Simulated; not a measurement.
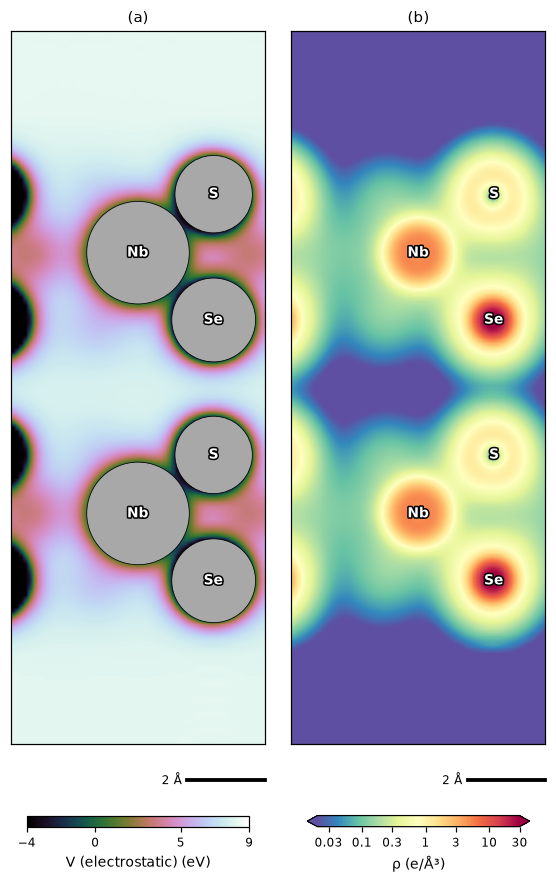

The picture shows: NbSeS (slab). (a) electrostatic potential energy of an electron; (b) valence electron density on the (110) plane of the calculation cell, a cut from vacuum to vacuum. Grey discs cover the atomic cores in the potential map.

Theory: DFT PBE+D3(BJ), scalar-relativistic, plane waves, PAW.

The density is the valence pseudo-density of a PAW calculation; it isn't the true density close to the nuclei.

> Interpret the plot.

The plane passes through Nb, S and Se nuclei.
Nb–S (2.46 Å): ρ at the midpoint is about 0.53 e/Å³.
Nb–Se (2.61 Å): the density is about 0.46 e/Å³ at the midpoint.
The density dies away to nearly zero in the vacuum.
Outside the cores the potential energy rises away from the atoms and is highest in the vacuum; its zero is arbitrary.

> Does the calculation give a band gap?

It is metallic or semimetallic at this level of theory: no gap opens.

The PBE+D3(BJ) single point behind this (6 atoms in its input) needed 7.7 s (wall time) on one thread of AMD EPYC 9R45 (Zen 5), with a peak memory of 0.55 GiB. The host was shared with other jobs. The program was a development build.
